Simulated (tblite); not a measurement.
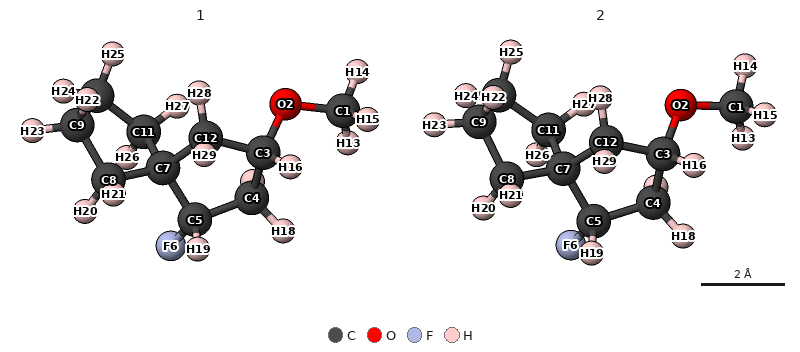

Two geometries of C₁₀H₁₇FO, drawn at one scale. One is the start of a relaxation, the other its converged end. The picture is a ball-and-stick view, seen face on.

Level of theory: GFN2-xTB geometry optimisation, gas phase in tblite. 

**Which of the two is the end point?**

Structure 2 is the relaxed one. The largest move after the best rigid fit is that of an H atom, 0.34 Å. Largest moves by element: H 0.34 Å, C 0.21 Å, O 0.12 Å, F 0.08 Å. Near-neighbour distances that change, for instance: C–O 1.434 → 1.404 Å, C–F 1.361 → 1.378 Å, C–C 1.554 → 1.538 Å, C–H 1.082 → 1.098 Å. Among the angles between lasting bonds that change: C–C–H 111.8° → 108.1°, C–C–H 112.2° → 109.4°, C–C–H 112.2° → 109.6°. The energy falls by 13.6 kJ/mol in 96 geometry steps. Cost: 0.94 s on 2 threads of AMD EPYC 7R13 Processor (shared host).
